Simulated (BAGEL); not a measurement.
# HF/6-31G(d) (density fitting with qzvpp-jkfit, spherical functions) run of CH3FGe (SMILES [CH3][Ge][F])

What is the energy change on altering one bond length of CH3FGe at HF/6-31G* (density fitting with qzvpp-jkfit, spherical functions)? 

Program for the calculation: BAGEL 1.2.2.

1 further run of the same task is left out (set aside as unsound or not needed).

### Step 1. The system as given

CH3FGe: 6 atoms, total charge 0, spin state singlet. SMILES: `[CH3][Ge][F]`. The shape is that of a PBE0-D4/def2-TZVP optimisation.

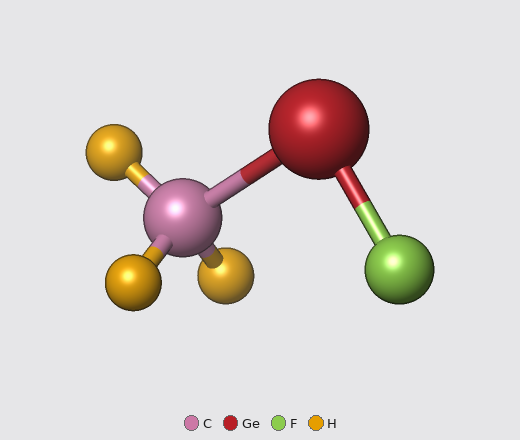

The structure, seen from a chosen angle (carbon pink, germanium red, fluorine green, hydrogen amber).

### Step 2. The energy at HF/6-31G(d) (density fitting with qzvpp-jkfit, spherical functions)

Input file calc.json:

```json
{ "bagel" : [

{
  "title" : "molecule",
  "basis" : "6-31gs.json",
  "df_basis" : "qzvpp-jkfit",
  "angstrom" : "true",
  "geometry" : [
    { "atom" : "C", "xyz" : [      -0.297300,       0.450300,      -0.197800 ] },
    { "atom" : "Ge", "xyz" : [       1.362700,      -0.249000,       0.627600 ] },
    { "atom" : "F", "xyz" : [       0.852000,      -1.939400,       0.592000 ] },
    { "atom" : "H", "xyz" : [      -0.282700,       1.534200,      -0.326300 ] },
    { "atom" : "H", "xyz" : [      -1.150400,       0.170400,       0.429400 ] },
    { "atom" : "H", "xyz" : [      -0.442100,      -0.030400,      -1.171000 ] }
  ]
},

{
  "title" : "hf"
},

{
  "title" : "print",
  "file" : "orbitals.molden",
  "orbitals" : "true"
}

]}
```

The basis set 6-31G* is read from a file made from the Basis Set Exchange's data (not shown).

Run with:

```console
$ BAGEL_NUM_THREADS=1 BAGEL calc.json > calc.out
```

What it wrote:

```text
* using 1 threads per process

  ===============================================================
  ===============================================================

  *** Geometry ***

  { "atom" : "C", "xyz" : [     -0.561816,      0.850944,     -0.373788 ] },
  { "atom" : "Ge", "xyz" : [      2.575130,     -0.470542,      1.185992 ] },
  { "atom" : "F", "xyz" : [      1.610047,     -3.664935,      1.118718 ] },
  { "atom" : "H", "xyz" : [     -0.534226,      2.899218,     -0.616618 ] },
  { "atom" : "H", "xyz" : [     -2.173941,      0.322009,      0.811448 ] },
  { "atom" : "H", "xyz" : [     -0.835448,     -0.057448,     -2.212869 ] },

  Number of auxiliary basis functions:      472

  Since a DF basis is specified, we compute 2- and 3-index integrals:
    o Being stored without compression. Storage requirement is 0.016 GB

  Number of basis functions:       66
  Number of electrons      :       50

    * METHOD: MOLECULE                             0.22

  *** RHF ***

  === Nuclear Repulsion ===
   181.7766031298

      * DIIS with orbital gradients will be used.

  === RHF iteration (6-31gs.json) ===
      0      -2213.95351365          0.02142597           0.05
      1      -2214.06738615          0.01516654           0.05
      2      -2214.14106843          0.00173045           0.05
      3      -2214.14274880          0.00068594           0.05
      4      -2214.14304420          0.00014133           0.05
      5      -2214.14306702          0.00003263           0.05
      6      -2214.14306811          0.00001012           0.05
      7      -2214.14306817          0.00000422           0.05
      8      -2214.14306818          0.00000171           0.05
      9      -2214.14306818          0.00000044           0.05
     10      -2214.14306818          0.00000012           0.05
     11      -2214.14306818          0.00000005           0.05
     12      -2214.14306818          0.00000002           0.05
     13      -2214.14306818          0.00000001           0.05
    * SCF iteration converged.

    * Permanent dipole moment:
           (    0.100522,    -0.856093,     0.143179) a.u.

    * METHOD: HF                                   0.85

    * METHOD: PRINT                                0.01

  ===============================================================
```

Run time: 1.2 s. Hardware: 1 thread of Arm Neoverse V1, shared host; peak memory 0.098 GiB.

### Step 3. The distorted shape, same level

Input file input.json:

```json
{ "bagel" : [

{
  "title" : "molecule",
  "basis" : "6-31gs.json",
  "df_basis" : "qzvpp-jkfit",
  "angstrom" : true,
  "geometry" : [
    { "atom" : "C", "xyz" : [    0.129228,    0.590243,   -0.511384 ] },
    { "atom" : "Ge", "xyz" : [    1.789228,   -0.109057,    0.314016 ] },
    { "atom" : "F", "xyz" : [    1.278528,   -1.799457,    0.278416 ] },
    { "atom" : "H", "xyz" : [    0.143828,    1.674143,   -0.639884 ] },
    { "atom" : "H", "xyz" : [   -1.150400,    0.170400,    0.429400 ] },
    { "atom" : "H", "xyz" : [   -0.015572,    0.109543,   -1.484584 ] }
  ]
},
{
  "title" : "hf"
},
{
  "title" : "print",
  "file" : "orbitals.molden",
  "orbitals" : true
}

]}
```

The basis set 6-31G* is read from a file made from the Basis Set Exchange's data (not shown).

Run with:

```console
$ BAGEL_NUM_THREADS=1 BAGEL input.json > input.out
```

What it wrote:

```text
* using 1 threads per process

  ===============================================================
  ===============================================================

  *** Geometry ***

  { "atom" : "C", "xyz" : [      0.244206,      1.115398,     -0.966376 ] },
  { "atom" : "Ge", "xyz" : [      3.381151,     -0.206088,      0.593404 ] },
  { "atom" : "F", "xyz" : [      2.416068,     -3.400481,      0.526130 ] },
  { "atom" : "H", "xyz" : [      0.271796,      3.163672,     -1.209206 ] },
  { "atom" : "H", "xyz" : [     -2.173941,      0.322009,      0.811448 ] },
  { "atom" : "H", "xyz" : [     -0.029427,      0.207006,     -2.805457 ] },

  Number of auxiliary basis functions:      472

  Since a DF basis is specified, we compute 2- and 3-index integrals:
    o Being stored without compression. Storage requirement is 0.016 GB

  Number of basis functions:       66
  Number of electrons      :       50

    * METHOD: MOLECULE                             0.22

  *** RHF ***

  === Nuclear Repulsion ===
   179.6762461905

      * DIIS with orbital gradients will be used.

  === RHF iteration (6-31gs.json) ===
      0      -2213.87426244          0.02110566           0.05
      1      -2213.98396497          0.01514569           0.05
      2      -2214.05814999          0.00167569           0.05
      3      -2214.05984541          0.00073060           0.05
      4      -2214.06012291          0.00013613           0.05
      5      -2214.06014258          0.00003260           0.05
      6      -2214.06014375          0.00000953           0.05
      7      -2214.06014382          0.00000440           0.05
      8      -2214.06014383          0.00000156           0.05
      9      -2214.06014383          0.00000045           0.05
     10      -2214.06014383          0.00000014           0.05
     11      -2214.06014383          0.00000007           0.05
     12      -2214.06014383          0.00000003           0.05
     13      -2214.06014383          0.00000001           0.05
    * SCF iteration converged.

    * Permanent dipole moment:
           (   -0.117069,    -0.895694,     0.250370) a.u.

    * METHOD: HF                                   0.85

    * METHOD: PRINT                                0.01

  ===============================================================
```

It took 1.2 s on 1 thread of Arm Neoverse V1, shared host; peak memory 0.098 GiB.

### Step 4. Results

At HF/6-31G* (density fitting with qzvpp-jkfit, spherical functions):

| quantity | value |
| --- | --- |
| first shape: total energy | -2214.14307 Eh |
| first shape: dipole moment | 2.22 D |
| first shape: HOMO energy | -9.25 eV |
| first shape: LUMO energy | 0.76 eV |
| first shape: HOMO–LUMO gap | 10.02 eV |
| distorted shape: total energy | -2214.06014 Eh |
| distorted shape: dipole moment | 2.38 D |
| distorted shape: HOMO energy | -9.38 eV |
| distorted shape: LUMO energy | 0.60 eV |
| distorted shape: HOMO–LUMO gap | 9.98 eV |
| energy change with the C1–H5 bond stretched from 1.095 to 1.643 Å | 2.256 eV |

What this shows: One bond (distorted shape) is far stretched, which a spin-restricted single reference describes badly; a broken-symmetry solution may lie lower. With the C1–H5 bond stretched from 1.095 to 1.643 Å the energy rises by 2.26 eV (218 kJ/mol). The first shape isn't relaxed at this level, so the change isn't measured from a minimum. A restricted reference can't describe the breaking bond well at this length.
